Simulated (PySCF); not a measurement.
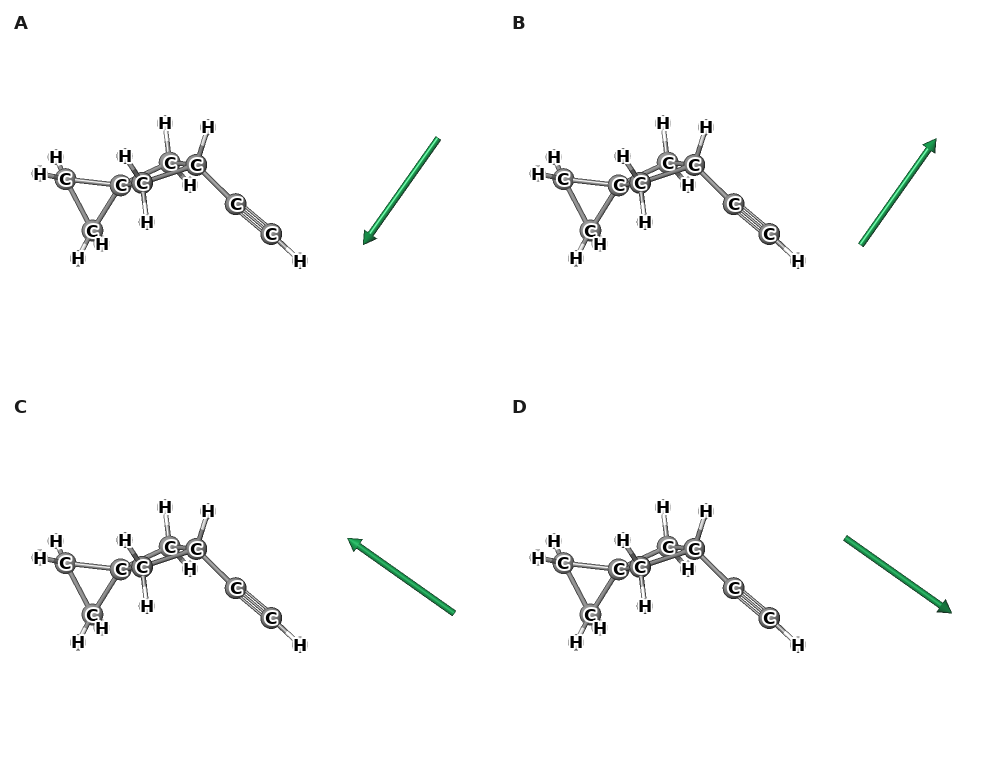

The same molecule four times, each with an arrow. Geometry: a frame of a GFN2-xTB molecular-dynamics simulation, not a minimum. Method: PBE0/pcSseg-1, gas phase (PySCF 2.14.0).

Question: Which arrow points along the dipole moment, from the negative to the positive end?

Answer: C. The dipole moment is 0.84 D.

The PBE0/pcSseg-1 NMR shielding run behind this (18 atoms in its input) took 24 s of wall time on one thread of Intel Xeon Platinum 8488C, with a peak memory of 0.87 GiB. The host was shared with other jobs, which can slow a run.
